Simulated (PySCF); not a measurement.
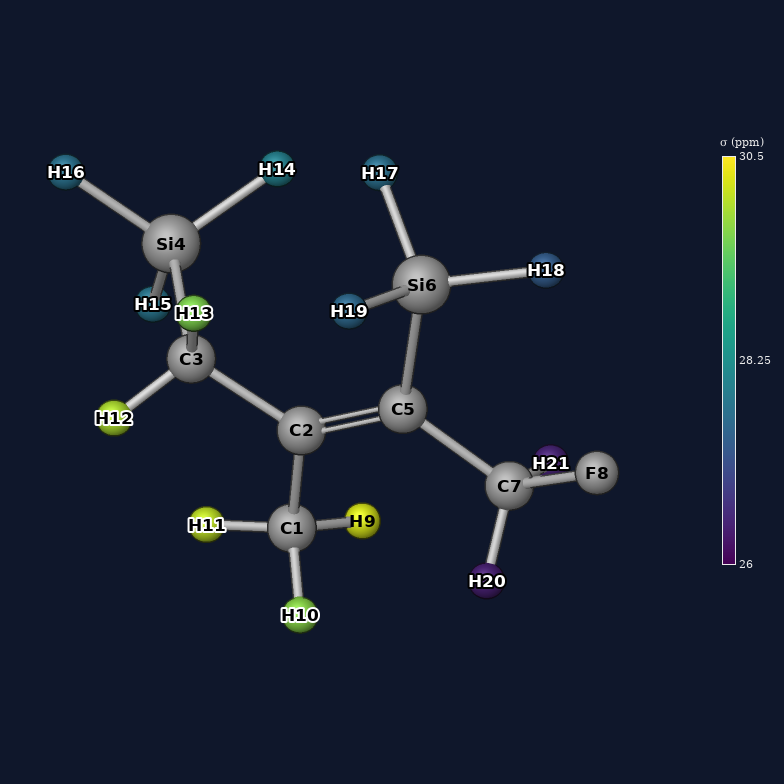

Atoms are coloured by their isotropic NMR shieldings (H only, the others grey). The geometry was computed by an optimisation with GFN2-xTB. No frequency run is at hand to confirm it as a minimum. Properties computed with GIAO PBE0/pcSseg-1 NMR shielding, non-relativistic, gas phase (PySCF 2.14.0).

**Which H atom is the most shielded (lowest chemical shift)?**

H9 (30.20 ppm).

**Which H atom is the least shielded (highest chemical shift)?**

H20 (26.42 ppm).

**How wide is the range of H shifts?**

3.78 ppm.

List the isotropic NMR shieldings of the H atoms.

```csv
atom,σ (ppm)
H9,30.20
H10,29.70
H11,30.04
H12,29.95
H13,29.64
H14,27.96
H15,27.76
H16,27.70
H17,27.65
H18,27.34
H19,27.54
H20,26.42
H21,26.47
```

The geometry is semi-empirical. Around Si such bond lengths and angles can be off by a tenth of an ångström or more and by several degrees, and values that hang on the shape move with them.

Timing: the PBE0/pcSseg-1 NMR shielding run behind this (21 atoms in its input) took 96 s (wall time) on one thread of Arm Neoverse N1, with a peak memory of 0.92 GiB. The host was shared with other jobs.
